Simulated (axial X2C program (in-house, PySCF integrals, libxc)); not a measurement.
**OsSi⁺: relativistic diatomic calculation**

- system: OsSi⁺, single determinant with Ω = 3/2.
- method: PBE0, two-component X2C with atomic mean-field Coulomb and Gaunt terms, Os dyall-cv3z, Si dyall-v3z (cores contracted) (axial X2C program (in-house, PySCF integrals, libxc))

Output:
```
two-component X2C + atomic mean field  PBE0
basis functions 224  fitting functions 1180  grid points 5078
iter        total energy     max residual
   1     -17545.109434415     5.17e-05
   2     -17545.109434420     2.10e-05
   3     -17545.109434423     2.27e-05
   4     -17545.109434424     1.88e-05
converged
one-electron -24544.84964190  Coulomb 7122.22894877  exact exchange -89.85580339  xc functional -275.35600283  nuclear repulsion 258.15889611  atomic mean-field constant -15.43583119
```

The points of the curve:

| R (Å) | E (hartree) | dipole (D; origin at the first atom, positive when the second is positive) | highest filled (eV) | lowest empty (eV) |
| --- | --- | --- | --- | --- |
| 2.050 | −17545.102730 | 2.83 | −12.70 | −9.46 |
| 2.116 | −17545.107957 | 3.03 | −12.71 | −9.37 |
| 2.181 | −17545.109434 | 3.26 | −12.73 | −9.27 |
| 2.257 | −17545.107545 | 3.58 | −12.73 | −9.16 |
| 2.334 | −17545.102808 | 3.91 | −12.56 | −9.04 |

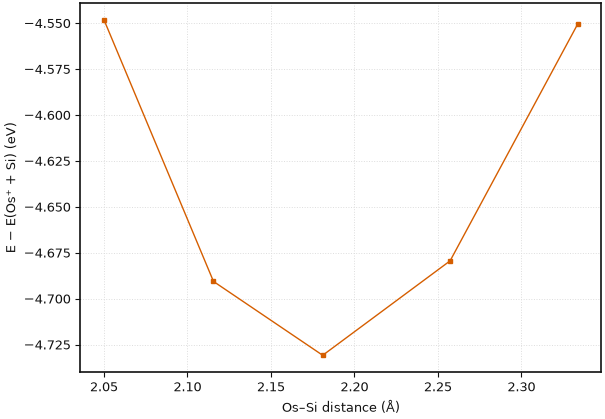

Figure 1. Energy at 5 bond lengths, for one set of occupations held fixed; the line joins the points. A polynomial of degree 3 through 5 points gives rₑ = 2.179 Å, ωₑ = 452.7 cm⁻¹ and Bₑ = 0.1454 cm⁻¹. The minimum lies 4.73 eV below Os⁺ + Si, each computed as one determinant at the same level.

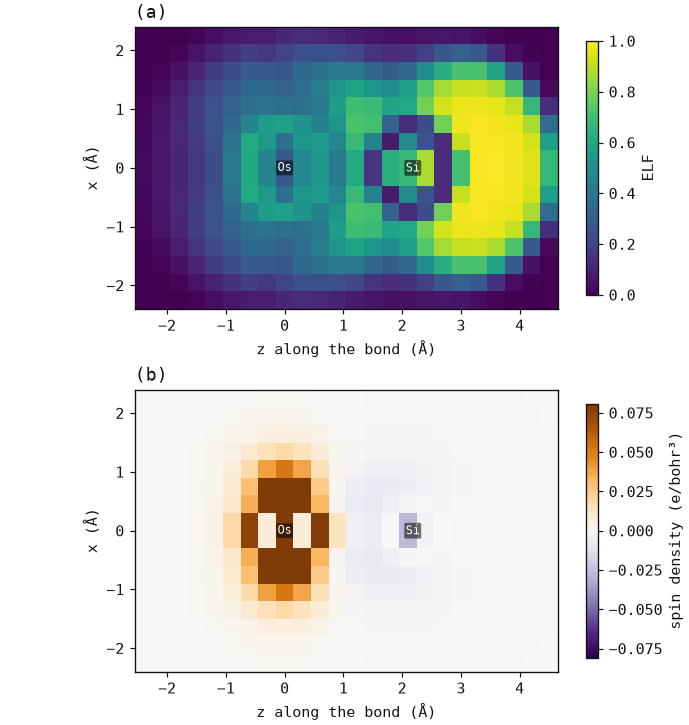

Figure 2. (a) electron localisation function; (b) spin density, in a plane that holds the axis, at 2.18 Å, on points 0.3 Å apart (one half computed, the other mirrored); the structure near the nuclei is finer than these points.

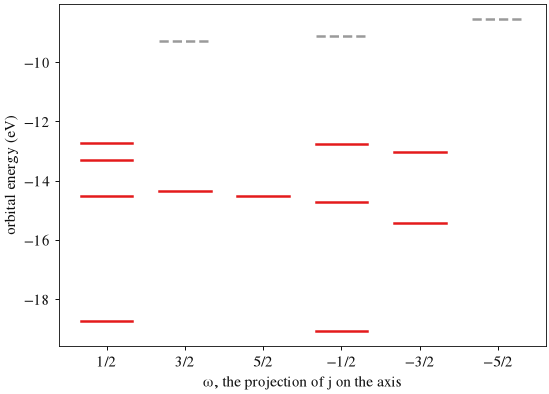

Figure 3. Orbital energies near the frontier at 2.18 Å, filled (solid) and empty (dashed). The highest filled spinor (1/2; 47 % Si p, 31 % Os s) lies at −12.73 eV, the lowest empty one (3/2; 93 % Os d, 5 % Si p) at −9.27 eV.

Input file:
```
{"zs": [76, 14], "q": 1, "bas": ["dyall-cv3z", "dyall-v3z"], "levels": ["PBE0", "HF", "LDA"], "cc": true, "r0": 2.45, "thr": -2.0, "nmax": 90, "npts": 10, "nst": 2, "ntry": 6}
```

The line is the task of a batch: nuclear charges, charge, bases, the levels to run, a first guess of the distance and further settings. This report covers PBE0 with spin-orbit coupling. The log is that of the reference distance 2.181 Å, started from orbitals converged before.

The run was one of a batch that the task file lists, launched with:
```bash
python <driver script> task.json out
```

Results in brief:

- outcome: converged
- bond length rₑ: 2.179 Å
- ωₑ: 452.7 cm⁻¹
- energy at the minimum: −17545.10943 hartree
- depth below the fragments: 4.73 eV
- hardware: 1 thread of Arm Neoverse V1, 24 GiB of memory available, shared host
- wall time: 26 s
- peak memory: 0.75 GiB

Remarks:

Limits: 5 of the 10 points asked for were kept.
